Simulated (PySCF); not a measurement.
```
atom    x (Å)    y (Å)    z (Å)
   C   0.9507   0.4252   1.4603
   C   0.6646   0.2318   0.1821
   C   1.7000   0.3832  -0.9092
   F   2.9545   0.5063  -0.3804
   C  -0.6949  -0.1400  -0.2236
   C  -1.2119  -0.0347  -1.4441
   F  -0.5261   0.4024  -2.5147
   C  -1.5419  -0.7248   0.9116
   O  -1.4514  -0.0652   2.0655
   H   1.9118   0.7087   1.8474
   H   0.1139   0.2920   2.1782
   H   1.7118  -0.4931  -1.5663
   H   1.5106   1.2862  -1.5002
   H  -2.2282  -0.2884  -1.7066
   H  -1.2753  -1.7995   1.0109
   H  -2.5958  -0.6811   0.5776
```

Geometry: GFN2-xTB.

The calculation used PySCF 2.14.0, density-fitted response routines, UKS B3LYP, pcH-1 on C F H O, non-relativistic, mean-field spin-orbit, GIAO.

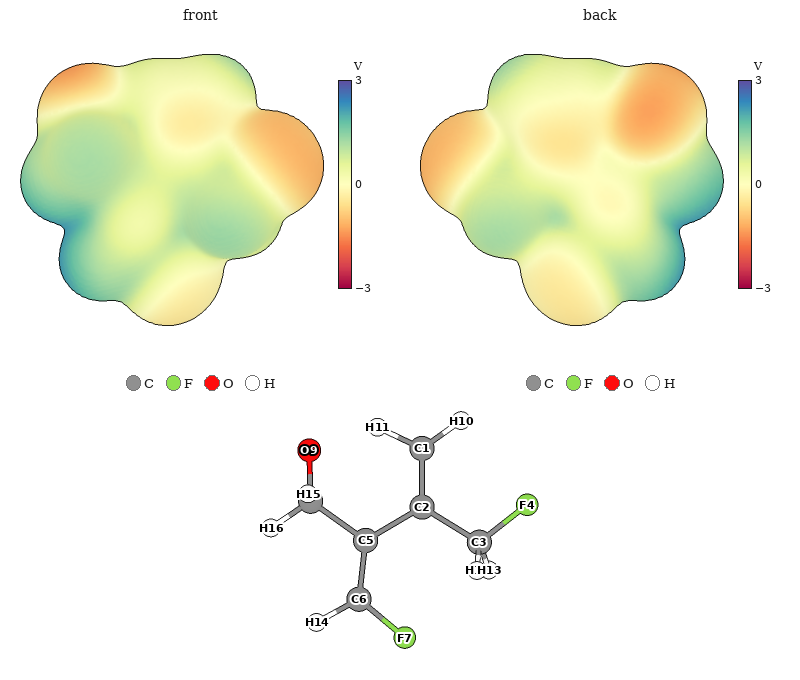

C6H7F2O (SMILES C=C(CF)/C(=C\F)C[O]) (doublet). The molecular electrostatic potential painted on the density surface at 0.004 e/bohr³, seen from the front and from behind; the colour scale runs from red (negative) to blue (positive). The bare structure is drawn below in the same view.

Where is the surface potential most negative and most positive?

The most negative region (about −1.3 V, or −30 kcal/mol for a unit charge) lies over O9, the most positive (about +2.2 V, or +51 kcal/mol for a unit charge) over H14 and H16. O9 is a likely acceptor of a hydrogen bond.

Run time: the PySCF run behind this (16 atoms in its input) needed 2.2 min on one thread of Arm Neoverse V1, with a peak memory of 1.1 GiB. The host was shared with other jobs.
